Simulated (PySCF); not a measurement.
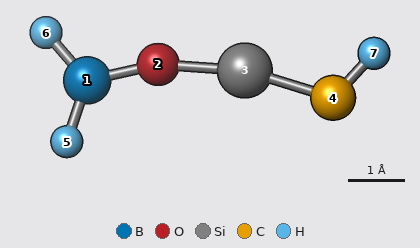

**Figure 1.** The input geometry (ball-and-stick view, seen at a tilt; atoms are numbered from 1 in the order of the input).

CH₃BOSi: geometry relaxation

The run: geometry relaxation of CH₃BOSi, SMILES BO[Si]#C. Method and program: RKS PBE0-D4/def2-TZVP, density fitting (PySCF 2.14.0).

**The program's output**
```
relax step 1: E = -11677.429350 eV, largest force component 1.7736 eV/A
relax step 2: E = -11677.656374 eV, largest force component 0.8780 eV/A
relax step 3: E = -11677.700458 eV, largest force component 1.5726 eV/A
relax step 4: E = -11677.733604 eV, largest force component 1.3594 eV/A
relax step 5: E = -11677.564999 eV, largest force component 2.6148 eV/A
relax step 6: E = -11677.762742 eV, largest force component 0.3509 eV/A
relax step 7: E = -11677.715815 eV, largest force component 1.5810 eV/A
relax step 8: E = -11677.784093 eV, largest force component 0.8166 eV/A
relax step 9: E = -11677.779761 eV, largest force component 0.3330 eV/A
relax step 10: E = -11677.799483 eV, largest force component 0.1583 eV/A
relax step 11: E = -11677.808458 eV, largest force component 0.4214 eV/A
relax step 12: E = -11677.818203 eV, largest force component 0.3671 eV/A
relax step 13: E = -11677.844858 eV, largest force component 0.5348 eV/A
relax step 14: E = -11677.790602 eV, largest force component 1.5017 eV/A
relax step 15: E = -11677.858160 eV, largest force component 0.4734 eV/A
relax step 16: E = -11677.864702 eV, largest force component 0.3979 eV/A
relax step 17: E = -11677.875927 eV, largest force component 0.3679 eV/A
relax step 18: E = -11677.880523 eV, largest force component 0.2580 eV/A
relax step 19: E = -11677.885834 eV, largest force component 0.2253 eV/A
relax step 20: E = -11677.891913 eV, largest force component 0.2557 eV/A
relax step 21: E = -11677.898783 eV, largest force component 0.1115 eV/A
relax step 22: E = -11677.902571 eV, largest force component 0.0587 eV/A
relax step 23: E = -11677.903945 eV, largest force component 0.0829 eV/A
relax step 24: E = -11677.904283 eV, largest force component 0.0196 eV/A
relax step 25: E = -11677.904316 eV, largest force component 0.0100 eV/A
relax step 26: E = -11677.904324 eV, largest force component 0.0083 eV/A
relax step 27: E = -11677.904326 eV, largest force component 0.0041 eV/A
```

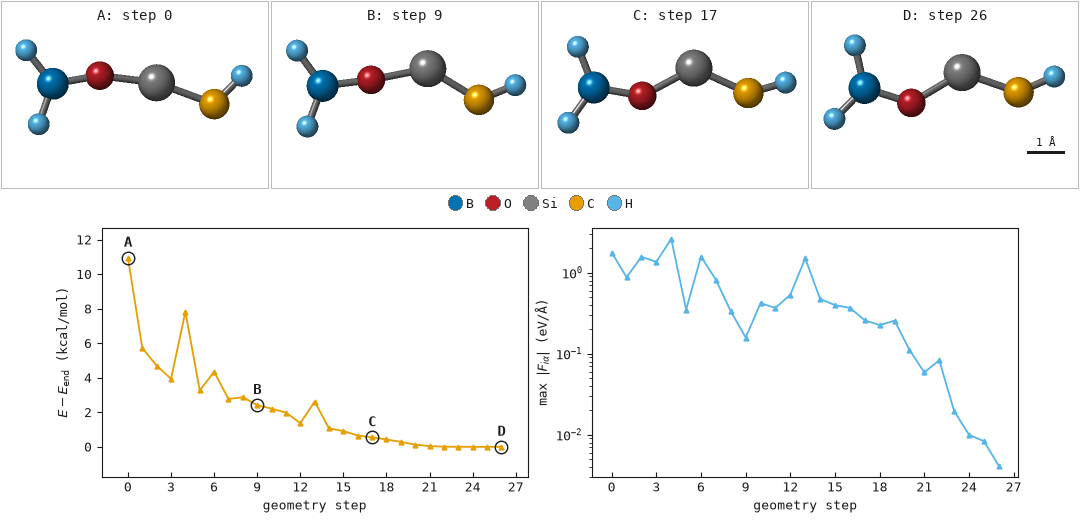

**Figure 2.** Frames of the relaxation (ball-and-stick view, seen at a tilt) above the curves, on which the letters mark them (the first geometry is step 0 here and step 1 in the log).

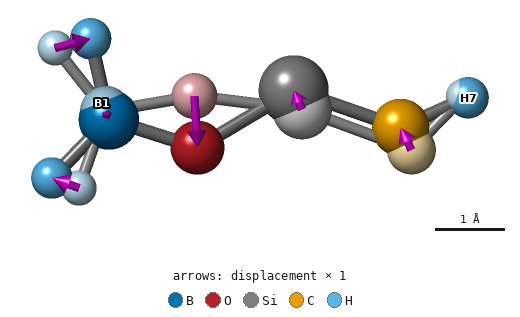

**Figure 3.** Start (faint) and end (solid) with the displacements as pink arrows, at true length (ball-and-stick view, seen at a tilt). The two geometries are laid on each other by the best rigid fit. The energy falls by 11.0 kcal/mol in 26 geometry steps. Largest force component: 1.8 eV/Å at the start, 0.0041 eV/Å at the end. The atom that moves furthest after the best rigid fit is O2 (0.75 Å). Largest moves by element: O 0.75 Å, H 0.54 Å, C 0.36 Å, Si 0.30 Å, B 0.12 Å. Among the contacts that change: O2–Si3 1.588 → 1.641 Å, Si3–C4 1.704 → 1.654 Å, B1–O2 1.321 → 1.359 Å, B1–H6 1.178 → 1.200 Å. Among the angles that change: O2–Si3–C4 166.9° → 130.4°, B1–O2–Si3 163.2° → 131.9°, Si3–C4–H7 114.3° → 137.4°. (Atoms are counted from 1 in the order of the input.)

```
Total energy -11677.904326 eV, <S^2> 0.0000
```

**Trajectory as extended XYZ (Å, eV, eV/Å), 27 frames, from step=1 to step=27**
```
7
Properties=species:S:1:pos:R:3:forces:R:3 step=1 energy=-11677.42935
B    -1.1329    1.2693    0.6590   -1.1253   0.8111   0.2319
O    -0.1479    0.4454    0.3491    0.5929  -0.7588  -0.4426
Si    0.7179   -0.7039   -0.3229    1.7736  -1.4533  -0.5229
C     1.3251   -1.9955   -1.2532   -1.1771   1.2455   0.6186
H    -2.1670    1.1738    0.0982   -0.3682  -0.0541  -0.2189
H    -0.9494    2.0814    1.4917    0.1477   0.2891   0.3378
H     2.3541   -2.2704   -1.0219    0.1559  -0.0788  -0.0034
7
Properties=species:S:1:pos:R:3:forces:R:3 step=2 energy=-11677.65637
B    -1.1606    1.2727    0.6487   -0.3091   0.2330   0.0742
O    -0.1439    0.4482    0.3523    0.3719  -0.5401  -0.3357
Si    0.8738   -0.6587   -0.2060    0.6060  -0.7249  -0.3942
C     1.2870   -1.9502   -1.2261   -0.0542   0.8780   0.8010
H    -2.1864    1.1481    0.0642   -0.2018  -0.0149  -0.1069
H    -0.9826    2.0942    1.4892    0.0240   0.1218   0.1241
H     2.3123   -2.3534   -1.1218   -0.4373   0.0477  -0.1622
7
Properties=species:S:1:pos:R:3:forces:R:3 step=3 energy=-11677.70046
B    -1.2631    1.2452    0.5750    0.4687  -0.2161   0.0171
O    -0.2353    0.4075    0.2720    1.1169  -1.0395  -0.4538
Si    1.0407   -0.6062   -0.0770   -1.5726   1.4115   0.5895
C     1.4191   -1.8631   -1.0900    0.7083  -0.3138   0.0578
H    -2.2950    1.1182   -0.0194    0.0135   0.0095   0.0138
H    -1.0751    2.0704    1.4285   -0.0866  -0.0482  -0.0845
H     2.4059   -2.3693   -1.0868   -0.6481   0.1961  -0.1402
7
Properties=species:S:1:pos:R:3:forces:R:3 step=4 energy=-11677.73360
B    -1.1728    1.2536    0.6257    0.2861  -0.3175  -0.1638
O    -0.0909    0.4503    0.3770   -0.9096   0.7291   0.2656
Si    1.0321   -0.5846   -0.0598    0.4339  -0.6612  -0.4221
C     1.2543   -1.8498   -1.1379    1.2941  -0.3817   0.2065
H    -2.1850    1.0670   -0.0085    0.2631   0.0386   0.1572
H    -1.0611    2.1087    1.4661   -0.0077  -0.1555  -0.1484
H     2.2196   -2.4426   -1.2604   -1.3594   0.7484   0.1046
7
Properties=species:S:1:pos:R:3:forces:R:3 step=5 energy=-11677.56500
B    -1.1625    1.2357    0.6120   -0.0465  -0.0699  -0.0895
O    -0.1344    0.3975    0.3115   -1.6467   1.4685   0.5751
Si    0.9125   -0.6400   -0.1668    1.3478  -0.9843  -0.2583
C     1.3199   -1.8815   -1.1682   -2.4210   1.0809  -0.2181
H    -2.1933    1.1140    0.0109    0.1008  -0.0114   0.0348
H    -0.9978    2.0597    1.4625    0.0507  -0.0414  -0.0112
H     2.2531   -2.2824   -1.0609    2.6148  -1.4425  -0.0335
7
Properties=species:S:1:pos:R:3:forces:R:3 step=6 energy=-11677.76274
B    -1.1926    1.2498    0.6079   -0.1002   0.1131   0.0572
O    -0.1878    0.4095    0.2977    0.3314  -0.3509  -0.2407
Si    0.9736   -0.6205   -0.1181   -0.1606   0.2628   0.2387
C     1.3489   -1.8475   -1.1672    0.0135   0.0577   0.1584
H    -2.2206    1.1472    0.0128   -0.0989   0.0014  -0.0541
H    -1.0092    2.0599    1.4659   -0.0003   0.0414   0.0478
H     2.2856   -2.3954   -1.0988    0.0155  -0.1253  -0.2068
7
Properties=species:S:1:pos:R:3:forces:R:3 step=7 energy=-11677.71581
B    -1.1910    1.2652    0.6010    0.1739  -0.0935   0.0131
O    -0.1790    0.4326    0.2571    0.3203  -0.4606  -0.0620
Si    1.0356   -0.5992   -0.0568   -0.5749   0.6141   0.1154
C     1.2723   -1.9418   -1.0102    1.5810  -0.4817  -0.4708
H    -2.2604    1.1025    0.0815    0.0607   0.0162   0.0399
H    -0.9680    2.1241    1.4096   -0.0473  -0.0280  -0.0725
H     2.2927   -2.3778   -1.2798   -1.5135   0.4326   0.4371
7
Properties=species:S:1:pos:R:3:forces:R:3 step=8 energy=-11677.78409
B    -1.1856    1.2653    0.6005    0.2299  -0.1491  -0.0251
O    -0.1777    0.4201    0.2667    0.0984  -0.1711  -0.0566
Si    1.0358   -0.5981   -0.0533   -0.4295   0.4553   0.1766
C     1.3038   -1.8687   -1.0839    0.8166  -0.4574  -0.1017
H    -2.2403    1.1354    0.0452    0.0486   0.0094   0.0249
H    -0.9759    2.1015    1.4349   -0.0259  -0.0345  -0.0511
H     2.2426   -2.4502   -1.2077   -0.7379   0.3466   0.0333
7
Properties=species:S:1:pos:R:3:forces:R:3 step=9 energy=-11677.77976
B    -1.1862    1.2460    0.6138   -0.1697   0.1377   0.0381
O    -0.1948    0.4029    0.2695    0.0890  -0.2025  -0.1048
Si    0.9871   -0.6094   -0.1042    0.0486   0.0738   0.0590
C     1.3241   -1.8856   -1.1081   -0.2893   0.3253   0.1356
H    -2.2591    1.0949    0.1041    0.0047   0.0061   0.0144
H    -0.9552    2.1103    1.4095    0.0030  -0.0073  -0.0044
H     2.2862   -2.3615   -1.1826    0.3134  -0.3330  -0.1379
7
Properties=species:S:1:pos:R:3:forces:R:3 step=10 energy=-11677.79948
B    -1.1821    1.2455    0.6295    0.0468   0.0048   0.0062
O    -0.2109    0.3773    0.2707   -0.0433  -0.0548  -0.0633
Si    1.0079   -0.6020   -0.0844   -0.0505   0.1180   0.0870
C     1.3214   -1.8481   -1.1314    0.1583  -0.0114   0.0530
H    -2.2507    1.1452    0.1003   -0.0064  -0.0043   0.0012
H    -0.9370    2.0777    1.4552    0.0053  -0.0152  -0.0053
H     2.2537   -2.4002   -1.2366   -0.1106  -0.0376  -0.0793
7
Properties=species:S:1:pos:R:3:forces:R:3 step=11 energy=-11677.80846
B    -1.1668    1.2567    0.6465    0.2140  -0.1368  -0.0177
O    -0.2546    0.3391    0.2324   -0.1863   0.1115  -0.0175
Si    1.0100   -0.6079   -0.0806   -0.1960   0.2174   0.1379
C     1.3129   -1.8338   -1.1532    0.4214  -0.2958  -0.0335
H    -2.2556    1.2341    0.1365    0.1305  -0.0011   0.0563
H    -0.8572    2.0479    1.4996   -0.0282  -0.1069  -0.1105
H     2.2108   -2.4507   -1.2838   -0.3544   0.2112  -0.0148
7
Properties=species:S:1:pos:R:3:forces:R:3 step=12 energy=-11677.81820
B    -1.1632    1.2533    0.6558    0.2466  -0.2022  -0.0601
O    -0.2945    0.3132    0.1964   -0.1120   0.0889  -0.0157
Si    1.0110   -0.6030   -0.0793   -0.3199   0.2939   0.1612
C     1.3263   -1.8211   -1.1569    0.3671  -0.2990  -0.0476
H    -2.2642    1.2708    0.1717    0.1337   0.0025   0.0617
H    -0.8126    2.0199    1.5152   -0.0163  -0.1021  -0.1035
H     2.2058   -2.4566   -1.3060   -0.2982   0.2178   0.0043
7
Properties=species:S:1:pos:R:3:forces:R:3 step=13 energy=-11677.84486
B    -1.1555    1.2423    0.6629    0.2622  -0.3525  -0.1961
O    -0.4032    0.2577    0.0892    0.0623   0.1022   0.0943
Si    0.9980   -0.5809   -0.0714   -0.5348   0.3949   0.1510
C     1.3671   -1.7969   -1.1330    0.0363  -0.1246  -0.0512
H    -2.2911    1.3372    0.2737    0.1655   0.0133   0.0772
H    -0.6930    1.9628    1.5095    0.0080  -0.1163  -0.1055
H     2.2030   -2.4576   -1.3331    0.0016   0.0819   0.0301
7
Properties=species:S:1:pos:R:3:forces:R:3 step=14 energy=-11677.79060
B    -1.1649    1.2047    0.6215   -0.5074   0.5061   0.2573
O    -0.4555    0.2441    0.0644    1.4016  -1.5017  -0.7865
Si    1.0025   -0.5271   -0.0034   -0.3436   0.0689  -0.0804
C     1.4266   -1.7458   -1.0544   -0.3767   0.2144   0.0740
H    -2.2606    1.3042    0.2294   -0.7835   0.1915  -0.1747
H    -0.7243    1.8985    1.4488    0.3829   0.4991   0.6131
H     2.2147   -2.4330   -1.3141    0.2269   0.0215   0.0972
7
Properties=species:S:1:pos:R:3:forces:R:3 step=15 energy=-11677.85816
B    -1.1420    1.2170    0.6419   -0.1661   0.1294   0.0584
O    -0.4844    0.2189    0.0313    0.3864  -0.4684  -0.2859
Si    0.9624   -0.5478   -0.0373   -0.0051  -0.0942  -0.0832
C     1.4003   -1.7670   -1.0779   -0.4734   0.2822   0.0788
H    -2.2646    1.3807    0.2927   -0.2516   0.1068  -0.0138
H    -0.6237    1.8840    1.4775    0.1759   0.1237   0.1831
H     2.1927   -2.4429   -1.3364    0.3336  -0.0793   0.0624
7
Properties=species:S:1:pos:R:3:forces:R:3 step=16 energy=-11677.86470
B    -1.1162    1.2228    0.6481    0.0132  -0.1710  -0.1437
O    -0.5479    0.1873   -0.0403   -0.0174   0.3112   0.2708
Si    0.9273   -0.5493   -0.0503   -0.0884  -0.0403  -0.0833
C     1.3810   -1.7771   -1.0713   -0.3979   0.1622  -0.0200
H    -2.2670    1.4726    0.3718    0.3058  -0.0339   0.1007
H    -0.4926    1.8438    1.4828   -0.1025  -0.2016  -0.2279
H     2.1603   -2.4622   -1.3519    0.2870  -0.0275   0.1029
7
Properties=species:S:1:pos:R:3:forces:R:3 step=17 energy=-11677.87593
B    -1.1193    1.2370    0.6459    0.0809   0.0734   0.0908
O    -0.4712    0.2376    0.0000   -0.3679   0.1429   0.0097
Si    0.9354   -0.5682   -0.0819    0.1671  -0.0218   0.0343
C     1.3338   -1.8182   -1.0874   -0.2180   0.0603  -0.0634
H    -2.2692    1.4256    0.3495    0.1484  -0.0184   0.0332
H    -0.5416    1.8935    1.4775   -0.0833  -0.0944  -0.1123
H     2.1641   -2.4593   -1.3162    0.2728  -0.1420   0.0083
7
Properties=species:S:1:pos:R:3:forces:R:3 step=18 energy=-11677.88052
B    -1.1248    1.2352    0.6471    0.0806  -0.1308  -0.0601
O    -0.4963    0.2118    0.0122   -0.1409   0.1541   0.0346
Si    0.9319   -0.5744   -0.0719   -0.0433   0.0473   0.0410
C     1.3512   -1.8087   -1.0911   -0.2236   0.0867  -0.0207
H    -2.2441    1.4754    0.2930    0.0479   0.0030   0.0385
H    -0.5712    1.8520    1.5157    0.0216  -0.0377  -0.0371
H     2.1873   -2.4457   -1.3130    0.2580  -0.1227   0.0043
7
Properties=species:S:1:pos:R:3:forces:R:3 step=19 energy=-11677.88583
B    -1.1258    1.2321    0.6481    0.0931  -0.1858  -0.1340
O    -0.5196    0.2147   -0.0227   -0.0275   0.1180   0.1047
Si    0.9208   -0.5660   -0.0818   -0.1102   0.0560  -0.0059
C     1.3612   -1.8112   -1.0819   -0.2253   0.1201   0.0006
H    -2.2583    1.4656    0.3393    0.0203   0.0214   0.0311
H    -0.5435    1.8494    1.4965    0.0388  -0.0495  -0.0269
H     2.2033   -2.4448   -1.2989    0.2110  -0.0803   0.0308
7
Properties=species:S:1:pos:R:3:forces:R:3 step=20 energy=-11677.89191
B    -1.1229    1.2197    0.6575    0.0421  -0.1231  -0.1005
O    -0.5870    0.1951   -0.0714   -0.0743   0.2557   0.2061
Si    0.8716   -0.5599   -0.1127    0.0352  -0.1398  -0.1185
C     1.3728   -1.8077   -1.0894   -0.1570   0.1538   0.0702
H    -2.2618    1.5228    0.4005    0.2473  -0.0556   0.0702
H    -0.4719    1.7810    1.5113   -0.1117  -0.1608  -0.2091
H     2.2433   -2.4224   -1.2797    0.0181   0.0697   0.0814
7
Properties=species:S:1:pos:R:3:forces:R:3 step=21 energy=-11677.89878
B    -1.1293    1.2213    0.6463    0.0151  -0.0272  -0.0350
O    -0.5844    0.2049   -0.0742    0.0429  -0.0065   0.0533
Si    0.8669   -0.5632   -0.1187   -0.0507  -0.0084  -0.0546
C     1.3712   -1.8201   -1.0761    0.0376   0.0180   0.0149
H    -2.2737    1.4932    0.4104    0.1007  -0.0078   0.0294
H    -0.4771    1.8056    1.4726   -0.0344  -0.0743  -0.0745
H     2.2674   -2.4129   -1.2364   -0.1115   0.1060   0.0666
7
Properties=species:S:1:pos:R:3:forces:R:3 step=22 energy=-11677.90257
B    -1.1329    1.2108    0.6458    0.0206  -0.0587  -0.0493
O    -0.6086    0.1883   -0.0796   -0.0216   0.0234   0.0236
Si    0.8466   -0.5624   -0.1285    0.0517  -0.0556  -0.0382
C     1.3778   -1.8121   -1.0776   -0.0119   0.0560   0.0365
H    -2.2677    1.5002    0.4148   -0.0350   0.0304   0.0120
H    -0.4700    1.7777    1.4688    0.0240  -0.0172  -0.0033
H     2.2914   -2.3785   -1.2121   -0.0283   0.0219   0.0188
7
Properties=species:S:1:pos:R:3:forces:R:3 step=23 energy=-11677.90395
B    -1.1407    1.1972    0.6372   -0.0489   0.0549   0.0322
O    -0.6423    0.1722   -0.0995    0.0829  -0.0759  -0.0309
Si    0.8303   -0.5562   -0.1339   -0.0704   0.0250  -0.0117
C     1.3908   -1.8023   -1.0679    0.0139   0.0260   0.0256
H    -2.2784    1.5101    0.4344    0.0513  -0.0119   0.0098
H    -0.4489    1.7481    1.4501   -0.0131  -0.0126  -0.0177
H     2.3187   -2.3489   -1.1789   -0.0163  -0.0053  -0.0071
7
Properties=species:S:1:pos:R:3:forces:R:3 step=24 energy=-11677.90428
B    -1.1388    1.1971    0.6385   -0.0164  -0.0022  -0.0105
O    -0.6469    0.1698   -0.1027   -0.0099   0.0196   0.0159
Si    0.8250   -0.5537   -0.1340    0.0077  -0.0033  -0.0014
C     1.3886   -1.7980   -1.0663   -0.0021   0.0061   0.0039
H    -2.2745    1.5134    0.4395    0.0154   0.0010   0.0077
H    -0.4420    1.7440    1.4488   -0.0046  -0.0099  -0.0103
H     2.3122   -2.3497   -1.1798    0.0095  -0.0111  -0.0051
7
Properties=species:S:1:pos:R:3:forces:R:3 step=25 energy=-11677.90432
B    -1.1415    1.1966    0.6384   -0.0047   0.0082   0.0064
O    -0.6482    0.1699   -0.1015    0.0082  -0.0100  -0.0088
Si    0.8250   -0.5520   -0.1328    0.0035  -0.0019   0.0010
C     1.3912   -1.7951   -1.0651   -0.0083   0.0045   0.0020
H    -2.2755    1.5142    0.4372   -0.0051   0.0044   0.0029
H    -0.4462    1.7416    1.4507   -0.0008  -0.0014  -0.0021
H     2.3138   -2.3484   -1.1795    0.0068  -0.0035  -0.0012
7
Properties=species:S:1:pos:R:3:forces:R:3 step=26 energy=-11677.90432
B    -1.1424    1.1971    0.6386   -0.0083   0.0004  -0.0025
O    -0.6495    0.1710   -0.1029    0.0035  -0.0019  -0.0009
Si    0.8239   -0.5509   -0.1332    0.0007   0.0009   0.0010
C     1.3905   -1.7949   -1.0640    0.0028  -0.0025  -0.0005
H    -2.2770    1.5150    0.4400    0.0020  -0.0001   0.0007
H    -0.4462    1.7417    1.4501    0.0032   0.0007   0.0020
H     2.3138   -2.3480   -1.1779   -0.0043   0.0029   0.0005
7
Properties=species:S:1:pos:R:3:forces:R:3 step=27 energy=-11677.90433
B    -1.1433    1.1978    0.6389    0.0025  -0.0008   0.0003
O    -0.6498    0.1721   -0.1029    0.0015  -0.0004   0.0009
Si    0.8236   -0.5499   -0.1327   -0.0033   0.0041   0.0017
C     1.3893   -1.7945   -1.0632    0.0003  -0.0018  -0.0015
H    -2.2779    1.5154    0.4406   -0.0004   0.0004   0.0000
H    -0.4467    1.7423    1.4505   -0.0016  -0.0007  -0.0011
H     2.3122   -2.3478   -1.1775    0.0006  -0.0005  -0.0001
```

This output came from the following input.

**The input**
```python
import json, numpy as np
from pyscf import gto, scf, dft, mp, cc
EV, BOHR = 27.211386245988, 0.529177210903
mol = gto.M(atom="""
B -1.132900 1.269270 0.659010
O -0.147920 0.445440 0.349080
Si 0.717920 -0.703930 -0.322890
C 1.325120 -1.995550 -1.253240
H -2.166970 1.173760 0.098190
H -0.949370 2.081430 1.491740
H 2.354110 -2.270430 -1.021880
""", basis="def2-tzvp", charge=0, spin=0, max_memory=4335, verbose=0)
def mean_field(mol, dm=None):
    mf = dft.RKS(mol, xc="pbe0").density_fit()
    mf.conv_tol = 1e-9; mf.grids.level = 4
    mf.kernel(dm0=dm)
    if not mf.converged: mf = mf.newton().run(mf.mo_coeff, mf.mo_occ)
    assert mf.converged
    return mf
def d4(mol):
    from pyscf.dispersion.dftd4 import DFTD4Dispersion
    real = gto.M(atom=[(mol.atom_pure_symbol(i), mol.atom_coord(i)) for i in range(7)], unit='B', charge=mol.charge, spin=None, basis='def2-svp', verbose=0)
    r = DFTD4Dispersion(real, xc="pbe0", atm=True).get_dispersion(grad=True); return r["energy"], r["gradient"]
def energy_and_gradient(mol, dm=None):
    mf = mean_field(mol, dm); e, g = d4(mol)
    return mf, (mf.e_tot + e) * EV, (mf.nuc_grad_method().kernel()[:7] + g) * EV / BOHR
out = {}
# rational-function steps on a BFGS-updated Hessian; the first Hessian (eV/A^2) comes from GFN2-xTB
H = np.load("h0.npy"); x = mol.atom_coords(unit="A").ravel(); dm = old = None; trust = 0.2; steps = []
for it in range(90):
    mol.set_geom_(x.reshape(-1, 3), unit="A"); mf, e, g = energy_and_gradient(mol, dm); g = g.ravel(); dm = mf.make_rdm1()
    print(f"relax step {it + 1}: E = {e:.6f} eV, largest force component {abs(g).max():.4f} eV/A", flush=True); steps.append([e, x.reshape(-1, 3).tolist(), (-g).reshape(-1, 3).tolist()])
    if abs(g).max() < 0.008: out['converged'] = True; break
    if old is not None:
        s, z = x - old[0], g - old[1]
        if s @ z > 1e-8: H = H + np.outer(z, z) / (s @ z) - np.outer(H @ s, H @ s) / (s @ H @ s)
        trust = max(0.03, trust / 2) if e > old[2] + 1e-4 else min(0.35, trust * 1.3)
    w, V = np.linalg.eigh(H); w = np.maximum(abs(w), 0.08); f = V.T @ g; M = np.diag(np.append(w, 0.0)); M[-1, :-1] = M[:-1, -1] = f
    dx = V @ (-f / (w - np.linalg.eigvalsh(M)[0])); big = np.linalg.norm(dx.reshape(-1, 3), axis=1).max(); dx *= min(1, trust / big)
    old = (x, g, e); x = x + dx
out.update(energy=e, forces=steps[-1][2], positions=steps[-1][1], steps=steps)
out['s2'] = mf.spin_square()[0]; out['nelec'] = mol.nelec
print(f"Total energy {out['energy']:.6f} eV, <S^2> {out['s2']:.4f}")
json.dump(out, open("out.json", "w"), default=float)
```

Launch command:
```bash
OMP_NUM_THREADS=2 python run.py
```

**Summary**

```tsv
quantity	value
outcome	converged
total energy	−11677.9043 eV
largest force (length of the vector) at the end	0.006 eV/Å
hardware	2 threads of Arm Neoverse V1, 23 GiB of memory available, shared host
wall time	11 min (CPU time 21 min)
peak memory	1.4 GiB
```
